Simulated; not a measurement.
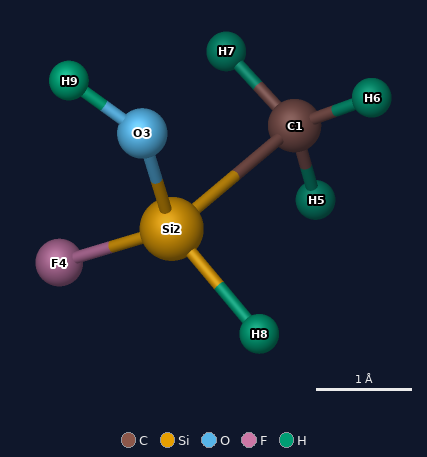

The structure (ball-and-stick view, seen at a tilt; atoms are numbered from 1 in the order of the input).

## CH$_{5}$FOSi (charge +1): single-point calculation

- system: CH$_{5}$FOSi, charge +1, multiplicity 2
- method: HF/def2-SVP, UHF

The geometry was optimised with PBE0/def2-SVP.

**Input**
```yaml
crystal:
  periodic: [false, false, false]
  atoms:
    - {symbol: C, position_ang: [-1.186840, 0.470574, 0.215750]}
    - {symbol: Si, position_ang: [0.685260, -0.142801, -0.508832]}
    - {symbol: O, position_ang: [1.547320, -0.389774, 0.813007]}
    - {symbol: F, position_ang: [0.295432, -1.403579, -1.386120]}
    - {symbol: H, position_ang: [-1.676492, 0.693375, -0.743758]}
    - {symbol: H, position_ang: [-0.937475, 1.322207, 0.862450]}
    - {symbol: H, position_ang: [-1.456388, -0.475003, 0.710551]}
    - {symbol: H, position_ang: [1.032425, 1.088344, -1.251355]}
    - {symbol: H, position_ang: [1.785359, -1.209441, 1.271207]}
basis:
  gaussian:
    orbitals: def2-SVP
total_charge: 1
magnetization:
  spin_polarized: true
  initial_magnetization: 1
hamiltonian:
  xc: hf
```

Run as:
```bash
dft run input.yaml --threads 1 --pin off --max-ram 3480MiB --events-out events.jsonl --progress --plain --runs-dir runs
```

**What the program printed**
```
Functional definition: HF
  name "HF"
  exchange = exact_x
  correlation = 0
829 factors; integrals over basis functions are off by at most 9.7e-4 eV
mean field evaluation 1: about -13694.7322 eV, gradient 4.1e1 eV
mean field evaluation 2: about -13694.7334 eV, gradient 4.1e1 eV
mean field evaluation 4: about -13701.3356 eV, gradient 2.8e0 eV
mean field evaluation 8: about -13701.4509 eV, gradient 2.8e-1 eV
mean field -13701.45335060 eV, -503.5191234560 hartree, gradient 1.8e-5 eV, S^2 0.760900; 0 other end points of the search recorded, 0 dependent functions left out
reference -13701.45335060 eV, -503.5191234560 hartree; 21, 20 occupied and 64, 65 virtual orbitals, 829 factors
Total energy: -13701.45335060 eV, -503.5191234560 hartree
```

**Key numbers**

| quantity | value |
| --- | --- |
| outcome | converged |
| total energy | −503.519123 hartree |
| basis functions | 85 |
| ⟨S²⟩ | 0.761 |
| SCF solution under orbital rotations | stable |
| hardware | 1 thread of Intel Xeon @ 2.50GHz (Skylake/Cascade Lake), 32 GiB of memory available, shared host |
| wall time | 1.6 s |
| peak memory | 0.17 GiB |
